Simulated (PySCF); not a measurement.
## Geometry relaxation, with input and output: Si2NH7S

Si2NH7S, SMILES [SiH3]N([SiH3])S, computed with PBE0-D3(BJ)/def2-SVP geometry optimisation, gas phase (PySCF 2.14.0).

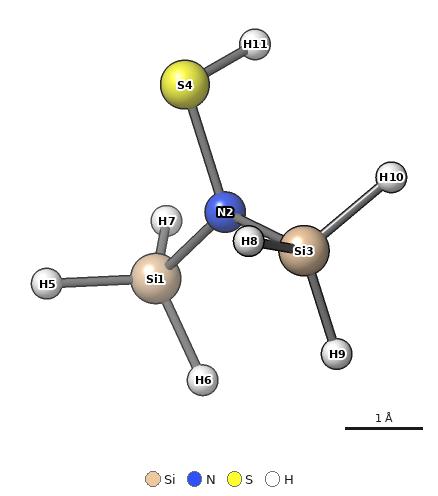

*The structure as given in the input (ball-and-stick view, seen at a tilt; atoms are numbered from 1 in the order of the input).*

Bond lengths as drawn: H–S 1.33 Å, H–Si 1.44 to 1.49 Å, N–S 1.75 Å and N–Si 1.74 to 1.75 Å.

### Input
```
{"job": {"xc": "PBE0", "basis": "def2-SVP", "d3": "d3bj", "grid": 2, "kind": "geom", "shake": 0.01}, "charge": 0, "multiplicity": 1}
Si    -0.460792    -1.307903    -0.935743
N      0.211206     0.062639    -0.088230
Si    -0.410020     1.135437     1.139535
S      1.629244     0.708880    -0.892270
H     -0.929448    -0.853970    -2.274312
H     -1.582446    -1.728085    -0.094794
H      0.606066    -2.268153    -1.055281
H     -0.780028     2.409762     0.533987
H     -1.505558     0.422241     1.771429
H      0.727976     1.341326     2.077641
H      2.526487     0.049325    -0.171661
```

The first line tells a small driver script what to run in PySCF; the rest is the geometry in Å.

Run on 1 CPU thread, shared host.

Launch command:
```bash
OMP_NUM_THREADS=1 python <driver script> task.json out
```

### What the program printed
```
step   0  E = -1035.33982874  max force = 0.024441
step   1  E = -1035.34625622  max force = 0.004202
step   2  E = -1035.34661364  max force = 0.000966
step   3  E = -1035.34666832  max force = 0.000676
step   4  E = -1035.34670769  max force = 0.001139
step   5  E = -1035.34676824  max force = 0.001468
step   6  E = -1035.34681014  max force = 0.001289
step   7  E = -1035.34684740  max force = 0.000733
step   8  E = -1035.34687029  max force = 0.000755
step   9  E = -1035.34688466  max force = 0.000510
step  10  E = -1035.34688962  max force = 0.000182
optimisation converged
```

### Trajectory as extended XYZ (Å, eV, eV/Å), 9 of the 11 frames kept, from step=0 to step=10
```
11
Properties=species:S:1:pos:R:3:forces:R:3 step=0 energy=-28173.03174
Si   -0.4608   -1.3079   -0.9357   -0.2296   1.2568   0.0287
N     0.2112    0.0626   -0.0882    0.5960   0.3151  -0.4923
Si   -0.4100    1.1354    1.1395    1.0961  -0.4300  -0.2066
S     1.6292    0.7089   -0.8923   -0.9401   0.1782  -0.1673
H    -0.9294   -0.8540   -2.2743   -0.1059  -0.2354  -0.1806
H    -1.5824   -1.7281   -0.0948   -0.4827  -0.4254   0.1898
H     0.6061   -2.2681   -1.0553    0.5670  -0.9322  -0.1730
H    -0.7800    2.4098    0.5340   -0.3592   0.6456  -0.0852
H    -1.5056    0.4222    1.7714   -0.7260  -0.1932   0.4047
H     0.7280    1.3413    2.0776   -0.0923   0.1794   0.2692
H     2.5265    0.0493   -0.1717    0.6767  -0.3590   0.4126
11
Properties=species:S:1:pos:R:3:forces:R:3 step=1 energy=-28173.20664
Si   -0.4527   -1.2660   -0.9303   -0.0322  -0.0903  -0.1076
N     0.2711    0.1396   -0.1652   -0.0293  -0.0835   0.1452
Si   -0.3224    1.1307    1.1586   -0.1569   0.2112  -0.0524
S     1.6810    0.7469   -0.9468    0.2008  -0.0441   0.0561
H    -0.9314   -0.9524   -2.3140    0.0029   0.0193   0.0677
H    -1.6036   -1.7319   -0.0956    0.0277   0.1032   0.0053
H     0.5471   -2.3686   -1.0383    0.0556  -0.0041   0.0366
H    -0.7775    2.4700    0.6641    0.0695  -0.0427   0.0169
H    -1.5008    0.4483    1.7752    0.0606  -0.0797  -0.0226
H     0.7431    1.3539    2.1822    0.0175  -0.0820  -0.0264
H     2.6441    0.0946   -0.2212   -0.2161   0.0928  -0.1189
11
Properties=species:S:1:pos:R:3:forces:R:3 step=2 energy=-28173.21637
Si   -0.4480   -1.2645   -0.9264    0.0166  -0.0430  -0.0170
N     0.2731    0.1445   -0.1685   -0.0461  -0.0152   0.0248
Si   -0.3296    1.1316    1.1515   -0.0435   0.0497  -0.0039
S     1.6792    0.7579   -0.9547    0.0436   0.0013  -0.0013
H    -0.9242   -0.9577   -2.3087   -0.0010  -0.0023  -0.0010
H    -1.6017   -1.6924   -0.0802   -0.0102   0.0221  -0.0014
H     0.5542   -2.3698   -1.0089    0.0048   0.0041   0.0116
H    -0.7711    2.4775    0.6735    0.0299  -0.0038   0.0033
H    -1.4999    0.4223    1.7502    0.0162  -0.0187  -0.0022
H     0.7407    1.3209    2.1755    0.0042  -0.0164   0.0163
H     2.6253    0.0948   -0.2347   -0.0146   0.0224  -0.0292
11
Properties=species:S:1:pos:R:3:forces:R:3 step=4 energy=-28173.21893
Si   -0.4449   -1.2710   -0.9236    0.0084   0.0111   0.0412
N     0.2646    0.1473   -0.1702   -0.0052   0.0410  -0.0524
Si   -0.3313    1.1322    1.1556    0.0368  -0.0586   0.0187
S     1.6593    0.7748   -0.9715   -0.0435   0.0115  -0.0137
H    -0.8995   -0.9829   -2.3168    0.0120  -0.0010  -0.0067
H    -1.6159   -1.6729   -0.0887   -0.0037  -0.0119  -0.0055
H     0.5586   -2.3772   -0.9688   -0.0097  -0.0075  -0.0002
H    -0.7379    2.4920    0.6920    0.0000   0.0081  -0.0051
H    -1.5086    0.4218    1.7377   -0.0135   0.0154   0.0004
H     0.7353    1.2832    2.1916   -0.0097   0.0057   0.0055
H     2.6183    0.1179   -0.2687    0.0280  -0.0139   0.0178
11
Properties=species:S:1:pos:R:3:forces:R:3 step=5 energy=-28173.22057
Si   -0.4421   -1.2772   -0.9175   -0.0004   0.0168   0.0385
N     0.2560    0.1530   -0.1763    0.0013   0.0644  -0.0755
Si   -0.3287    1.1277    1.1620    0.0528  -0.0688   0.0265
S     1.6342    0.7961   -0.9955   -0.0453  -0.0130   0.0151
H    -0.8670   -1.0106   -2.3241    0.0143   0.0029  -0.0049
H    -1.6324   -1.6606   -0.1009    0.0084  -0.0166   0.0000
H     0.5577   -2.3878   -0.9247   -0.0095  -0.0144  -0.0017
H    -0.6951    2.5032    0.7128   -0.0150   0.0071  -0.0031
H    -1.5234    0.4309    1.7248   -0.0183   0.0228  -0.0046
H     0.7277    1.2402    2.2141   -0.0047   0.0074  -0.0032
H     2.6112    0.1503   -0.3060    0.0164  -0.0086   0.0129
11
Properties=species:S:1:pos:R:3:forces:R:3 step=6 energy=-28173.22171
Si   -0.4394   -1.2821   -0.9130   -0.0060   0.0061   0.0231
N     0.2460    0.1607   -0.1850   -0.0166   0.0593  -0.0663
Si   -0.3248    1.1237    1.1674    0.0352  -0.0469   0.0254
S     1.6118    0.8132   -1.0152   -0.0078  -0.0229   0.0266
H    -0.8384   -1.0341   -2.3305    0.0108   0.0045   0.0002
H    -1.6427   -1.6558   -0.1112    0.0100  -0.0114   0.0050
H     0.5570   -2.3958   -0.8894   -0.0043  -0.0101   0.0007
H    -0.6598    2.5120    0.7332   -0.0153   0.0016  -0.0005
H    -1.5365    0.4441    1.7148   -0.0136   0.0158  -0.0052
H     0.7245    1.2031    2.2299    0.0012   0.0025  -0.0085
H     2.6004    0.1761   -0.3323    0.0064   0.0015  -0.0005
11
Properties=species:S:1:pos:R:3:forces:R:3 step=8 energy=-28173.22335
Si   -0.4362   -1.2855   -0.9070    0.0076  -0.0196  -0.0069
N     0.2223    0.1863   -0.2137   -0.0388   0.0091  -0.0090
Si   -0.3196    1.1164    1.1726   -0.0071   0.0191   0.0066
S     1.5833    0.8399   -1.0448    0.0359  -0.0087   0.0113
H    -0.7943   -1.0780   -2.3412   -0.0051  -0.0001   0.0035
H    -1.6525   -1.6485   -0.1205   -0.0010   0.0069   0.0020
H     0.5591   -2.3989   -0.8268    0.0057   0.0052   0.0020
H    -0.6122    2.5263    0.7783    0.0013  -0.0049   0.0024
H    -1.5576    0.4655    1.6955    0.0054  -0.0085  -0.0006
H     0.7268    1.1332    2.2408    0.0051  -0.0041  -0.0028
H     2.5789    0.2085   -0.3645   -0.0089   0.0055  -0.0086
11
Properties=species:S:1:pos:R:3:forces:R:3 step=9 energy=-28173.22374
Si   -0.4357   -1.2845   -0.9074    0.0110  -0.0146  -0.0047
N     0.2123    0.1973   -0.2256   -0.0262  -0.0054   0.0061
Si   -0.3196    1.1163    1.1719   -0.0103   0.0216  -0.0020
S     1.5814    0.8441   -1.0484    0.0232   0.0006   0.0001
H    -0.7881   -1.0911   -2.3448   -0.0071  -0.0021   0.0015
H    -1.6522   -1.6464   -0.1208   -0.0046   0.0073  -0.0025
H     0.5645   -2.3926   -0.8121    0.0047   0.0062   0.0000
H    -0.6083    2.5310    0.7925    0.0059  -0.0028   0.0012
H    -1.5592    0.4668    1.6929    0.0076  -0.0104   0.0019
H     0.7323    1.1173    2.2349    0.0019  -0.0022   0.0020
H     2.5707    0.2071   -0.3644   -0.0060   0.0019  -0.0035
11
Properties=species:S:1:pos:R:3:forces:R:3 step=10 energy=-28173.22388
Si   -0.4356   -1.2840   -0.9091    0.0056  -0.0040   0.0029
N     0.2068    0.2016   -0.2301   -0.0093  -0.0044   0.0048
Si   -0.3201    1.1181    1.1712   -0.0067   0.0064  -0.0041
S     1.5823    0.8436   -1.0468    0.0092   0.0037  -0.0047
H    -0.7889   -1.0960   -2.3469   -0.0037  -0.0014   0.0002
H    -1.6515   -1.6468   -0.1221   -0.0042   0.0029  -0.0029
H     0.5696   -2.3872   -0.8099    0.0019   0.0035  -0.0008
H    -0.6108    2.5335    0.7969    0.0043  -0.0008  -0.0003
H    -1.5563    0.4650    1.6956    0.0037  -0.0056   0.0026
H     0.7368    1.1161    2.2294   -0.0003  -0.0002   0.0023
H     2.5657    0.2015   -0.3595   -0.0004  -0.0001   0.0001
```

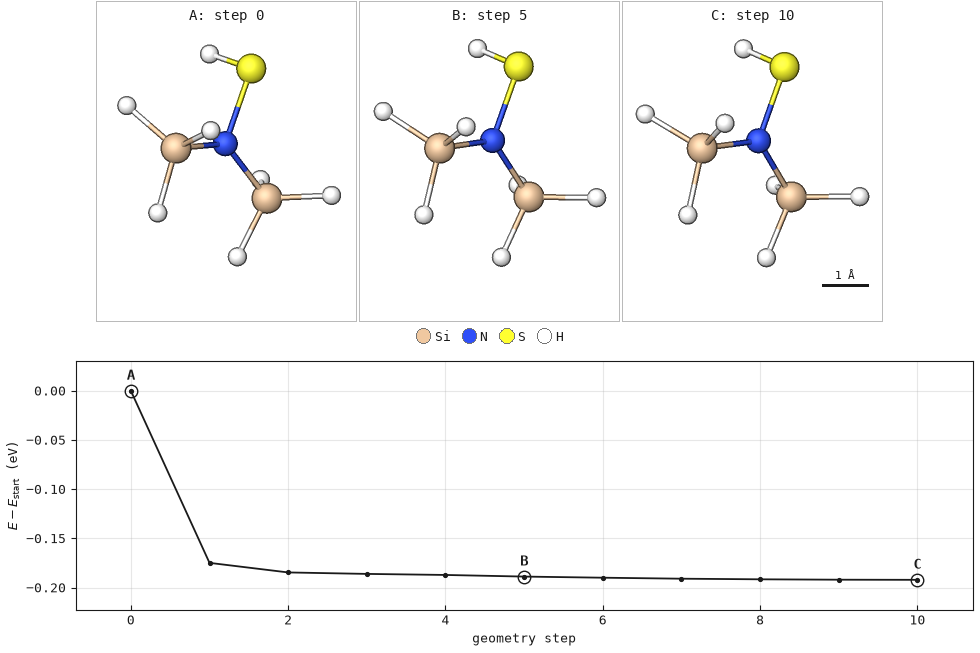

*Frames of the relaxation (ball-and-stick view, seen at a tilt) above the curves, on which the letters mark them (steps are counted from 0).*

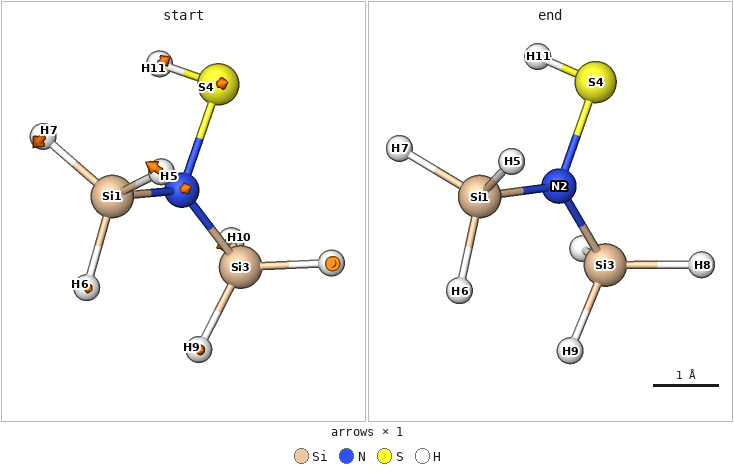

*Before (left) and after (right) the relaxation, at one scale (ball-and-stick view, seen at a tilt). The orange arrows give the displacements, at true length.*

Over 10 geometry steps the energy falls by 0.192 eV. The largest force component goes from 1.3 to 0.0093 eV/Å. The largest move after the best rigid fit is that of H5, 0.31 Å. Largest moves by element: H 0.31 Å, S 0.20 Å, N 0.20 Å, Si 0.06 Å. Among the contacts that change: Si1–H7 1.440 → 1.496 Å, Si3–H9 1.452 → 1.493 Å, S4–H11 1.326 → 1.361 Å, N2–S4 1.754 → 1.724 Å. Among the angles that change: N2–Si3–H10 104.8° → 110.6°, H6–Si1–H7 115.1° → 109.5°, H8–Si3–H9 114.7° → 110.0°. (Atoms are counted from 1 in the order of the input.)

### Key numbers

- outcome: converged
- total energy: −1035.346890 hartree
- dipole moment: 0.84 D
- point group: Cs
- wall time: 46 s
- peak memory: 0.54 GiB

Hardware used: one thread of Arm Neoverse V2. The machine was shared with other jobs.
